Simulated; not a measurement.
# Bands of honeycomb SiC monolayer along high-symmetry lines in an electric field

Honeycomb SiC monolayer, with a = 3.091 Å in the plane. A PBE calculation by the program (a plane-wave cutoff of 420 eV and 18 × 18 × 1 k-points). The field stands at right angles to the layer. Each panel has its zero at its own valence-band top.

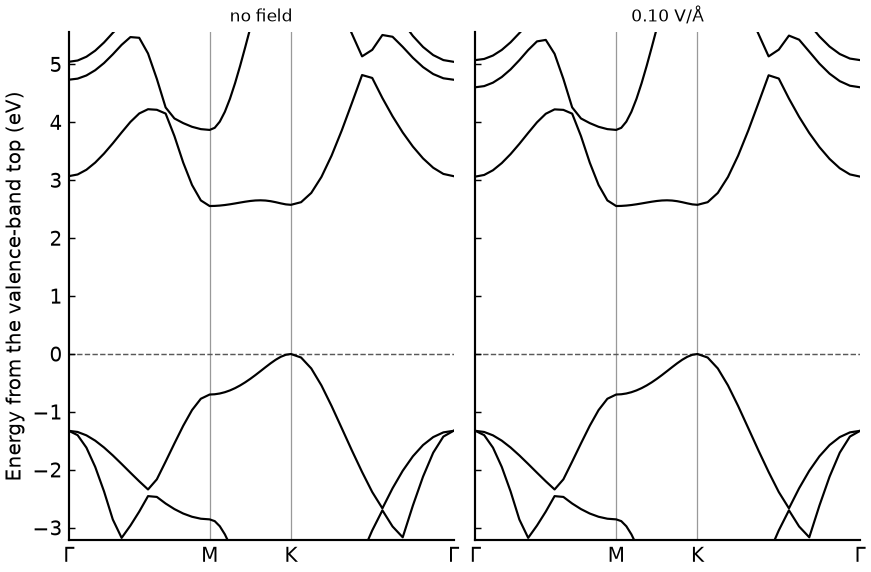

| field | gap on the path (eV) | smallest vertical gap (eV) | valence top | conduction bottom |
| --- | --- | --- | --- | --- |
| no field | 2.55 | 2.58 | K | M |
| 0.10 V/Å | 2.55 | 2.58 | K | M |

The gap on this path changes by less than 0.01 eV. Gaps from PBE tend to fall short of measured ones, often by a third or more.

Wall times of the underlying runs (PBE-D3(BJ), SiC, 2 atoms, k-mesh 18×18×1, cutoff 420 eV), all on 2 threads of Arm Neoverse V1, shared host:

| run | wall time |
| --- | --- |
| SCF, bands and DOS | 6.1 s |
| SCF and bands | 6.2 s |
